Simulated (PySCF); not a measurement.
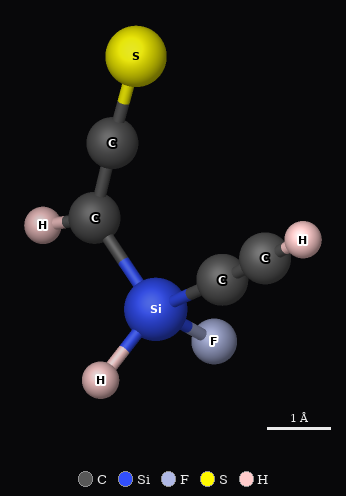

*The structure (ball-and-stick view, seen at a tilt).*

Bond lengths as drawn: C–C 1.22 to 1.31 Å, C–H 1.08 to 1.10 Å, C–S 1.55 Å, C–Si 1.82 to 1.85 Å, F–Si 1.63 Å and H–Si 1.48 Å.

Run report: C4H3FSSi, core-level calculation

System: C4H3FSSi.
Method: delta-SCF UKS PBE, pcX-2 on the ionised atom, pcseg-1 elsewhere, spin-free X2C (PySCF 2.14.0).

Figures and captions count atoms from 1; the log counts them from 0 in places.

Input file:
```
{"job": {"kind": "xps", "xc": "PBE"}, "charge": 0, "multiplicity": 1}
C      1.453476     1.731594     0.839586
C      1.154029     0.676530     0.313692
Si     0.654677    -0.903193    -0.448732
F      1.377952    -1.035246    -1.898596
C     -1.181896    -0.920004    -0.654741
C     -1.886777     0.175664    -0.486348
S     -2.667122     1.500221    -0.260643
H      1.722175     2.664083     1.304568
H      1.113371    -2.067729     0.347493
H     -1.695308    -1.849103    -0.931637
```

The first line tells a small driver script what to run in PySCF; the rest is the geometry in Å.

Hardware: 1 CPU thread, shared host.

Run as:
```bash
OMP_NUM_THREADS=1 python <driver script> task.json out
```

The program's output:
```
ground state, core basis on atom 0 (C), 152 functions
  cycle   1  E = -942.62741199  |g| = 6.83e-01
  cycle   2  E = -942.36991670  |g| = 1.29e+00
  cycle   3  E = -942.70101785  |g| = 3.10e-01
  cycle   4  E = -942.72572680  |g| = 1.49e-01
  cycle   5  E = -942.73148715  |g| = 5.90e-02
  cycle   6  E = -942.73228271  |g| = 1.80e-02
  cycle   7  E = -942.73235675  |g| = 6.63e-03
  cycle   8  E = -942.73236986  |g| = 2.59e-03
  cycle   9  E = -942.73237080  |g| = 9.22e-04
  cycle  10  E = -942.73237217  |g| = 1.91e-04
  E(ground) = -942.73221111 Eh
hole in C 1s of atom 0
[... 148 cycles left out ...]
  cycle   4  E = -936.48935637  |g| = 5.33e-01
  cycle   5  E = -936.45873972  |g| = 5.96e-01
  cycle   6  E = -936.64200635  |g| = 1.03e-01
  cycle   7  E = -936.64035397  |g| = 1.25e-01
  cycle   8  E = -936.64637934  |g| = 7.10e-02
  cycle   9  E = -936.64889744  |g| = 1.46e-02
  cycle  10  E = -936.64898567  |g| = 8.23e-03
  cycle  11  E = -936.64902374  |g| = 1.08e-03
  cycle  12  E = -936.64902372  |g| = 6.79e-04
  cycle  13  E = -936.64902416  |g| = 2.21e-04
  E(ion) = -936.64891626 Eh   <S^2> = 0.7520   hole on atom = 1.001   binding energy = 169.241 eV
  2p3/2 = 168.935 eV   2p1/2 = 170.169 eV
```

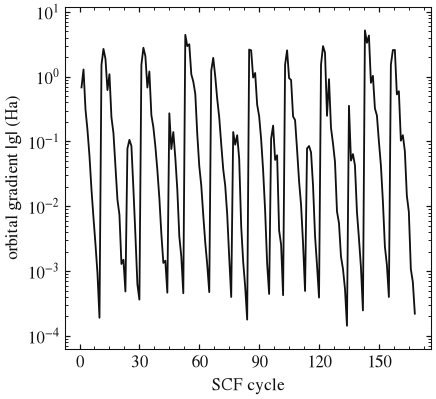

*Convergence of the self-consistent field: orbital gradient |g| against the SCF cycle.*

All cycles printed in the log are drawn one after another.

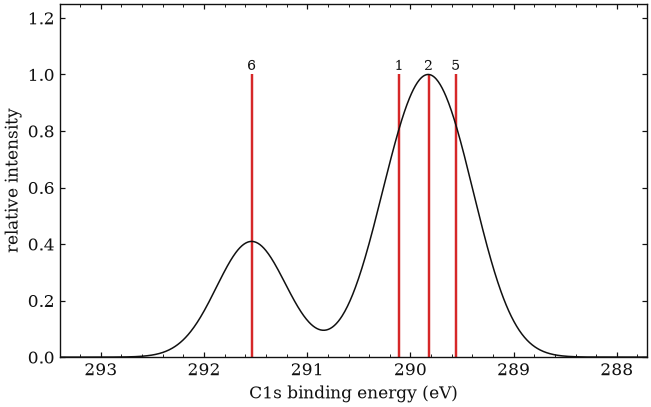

*C1s binding energies by ΔSCF of the atoms computed, labelled by atom number, with a Gaussian envelope of 0.8 eV full width.*

They run from 289.56 eV (atom 5) to 291.54 eV (atom 6).

Key numbers:

```csv
quantity,value
outcome,converged
wall time,39 s
peak memory,0.65 GiB
```

Hardware used: one thread of Arm Neoverse V1. The machine was shared with other jobs.
